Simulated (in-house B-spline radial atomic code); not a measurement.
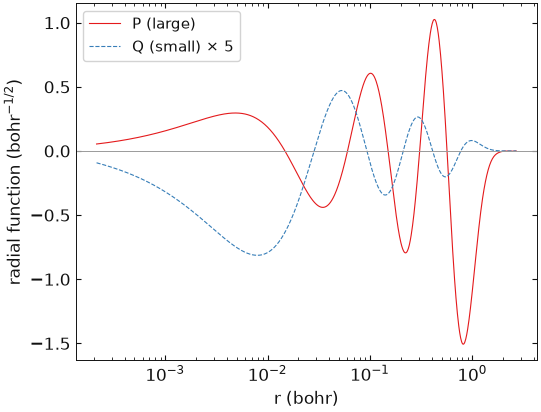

Pu⁵²⁺ (Z = 94, 42 electrons) in the configuration [Kr] 4d5 6s1 (4d3/2: 3, 4d5/2: 2). Method: Dirac-Hartree-Fock, average of configuration, Fermi nucleus, basis-set limit; computed with an in-house B-spline radial code.

The plot shows the large and small radial components of one occupied spinor.

### Which spinor (n, l, j) is it?

It is 6s1/2. The spinor has κ = −1: the large component has l = 0 and 5 radial nodes (r = 0.0148, 0.0603, 0.150, 0.306 and 0.566 bohr), the small one has l = 1. The small component carries 0.16 % of the norm; ⟨r⟩ = 0.765 bohr and the eigenvalue is −1421 eV. The nodes of P give n − l − 1 and its extent picks the shell; Q has as many nodes as P for κ < 0 and one more for κ > 0.

Cost: the calculation behind this took 0.46 s of wall time on one thread (processor not recorded).
